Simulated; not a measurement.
# BH₂+ (triplet): trial inputs and their diagnosis at angle H2–B1–H3 = 86.2°

2 inputs are run for BH₂+ (triplet) as typed; the log has to tell whether the result can be used and what must change.

Method: the settings change from run to run; program: unnamed code, Gaussian basis.

12 further runs of the same task are left out: 2 for a known fault of the program, 7 that didn't finish, 3 set aside as unsound or not needed.

**1. The geometry**

The geometry derives from a PBE0/def2-TZVP stationary point (not a proven minimum). One angle is set to the value named; bond lengths are kept.

3 atoms, charge 1, spin multiplicity 3.

Atoms are counted from 1 here; the program's logs count them from 0.

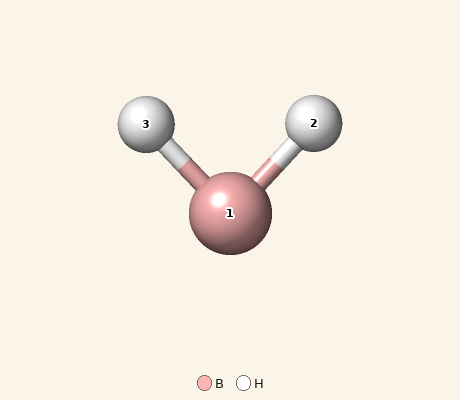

The structure; boron pink, hydrogen white; atoms are numbered from 1 in the order of the file.

**2. Try 1**

in.yaml reads:

```yaml
crystal:
  periodic: [false, false, false]
  atoms:
    - {symbol: B, position_ang: [0.000000, 0.000000, -0.148132]}
    - {symbol: H, position_ang: [0.000000, 0.882025, 0.794421]}
    - {symbol: H, position_ang: [0.000000, -0.882025, 0.794421]}
basis:
  gaussian: {orbitals: def2-SVP}
total_charge: 1
magnetization: {spin_polarized: false, initial_magnetization: 2}
correlation: {method: sc_nevpt2, electrons: all}
accuracy: high
```

The run is started by

```console
dft run in.yaml --threads 1 --pin off --events-out ev --progress --plain --max-ram 2393MiB
```

Log:

```text
Error: this correlation method needs an active space: name one as the reference
```

It took 0.03 s on 1 thread of Arm Neoverse V2, shared host.

Diagnosis: The run was refused. This method needs an active space and has none. Cure: add an active_space block.

**3. Try 2**

in.yaml reads:

```yaml
crystal:
  periodic: [false, false, false]
  atoms:
    - {symbol: B, position_ang: [0.000000, 0.000000, -0.148132]}
    - {symbol: H, position_ang: [0.000000, 0.882025, 0.794421]}
    - {symbol: H, position_ang: [0.000000, -0.882025, 0.794421]}
basis:
  gaussian: {orbitals: def2-SVPD}
total_charge: 1
magnetization: {spin_polarized: false, initial_magnetization: 2}
hamiltonian: {xc: pbe0}
correlation: {method: sc_nevpt2, electrons: outside_noble_gas, active_space: {window: {electrons: 4, orbitals: 4}}}
scf: {lower_state_search: full}
```

The command is unchanged.

Log:

```text
Error: invalid value for `correlation.active_space`: it starts from restricted Hartree–Fock orbitals; set hamiltonian.xc: hf without magnetization.spin_polarized
```

It took 0.03 s on 1 thread of Arm Neoverse V2, shared host.

**Diagnosis.** The run was refused. An active space is asked on a functional's orbitals. To mend it, start from Hartree-Fock.

**4. Summary**

```tsv
try	level	ended	cause	time
1	'sc_nevpt2'/def2-SVP	refused	this method needs an active space and has none	0.03 s
2	NEVPT2(4,4)/def2-SVPD	refused	an active space is asked on a functional's orbitals	0.03 s
```

2 refused.
